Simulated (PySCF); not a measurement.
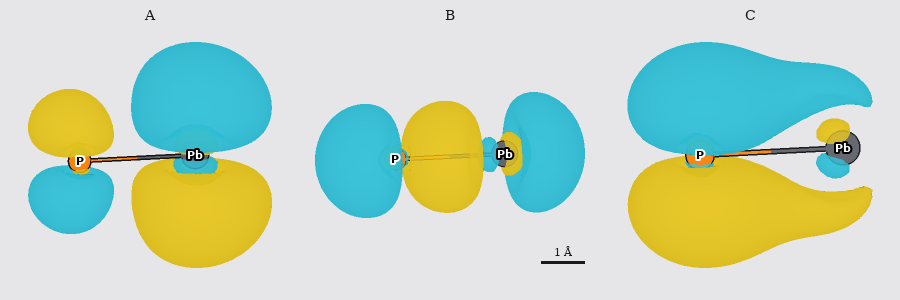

Figure. PPb (charge +1, triplet). Three frontier α-spin orbitals, each drawn at the value that holds 80 % of its norm (yellow and cyan are the two phases), in no order; of a degenerate pair one member is drawn.

Core potentials replace the inner electrons of Pb.

The calculation used PBE0/def2-SVP, non-relativistic Hamiltonian with scalar-relativistic core potentials where named, at a bond length of 2.623 Å (PySCF).

Q: Label each orbital by symmetry, say whether it is occupied, and order them by energy.

A: Orbital C: π, occupied in this spin, −12.67 eV; mainly on P (85 %).
Orbital B: σ, occupied in this spin, −12.42 eV; shared between the atoms (P 60 %, Pb 40 %).
Orbital A: π, empty in this spin, −8.45 eV; mainly on Pb (85 %).
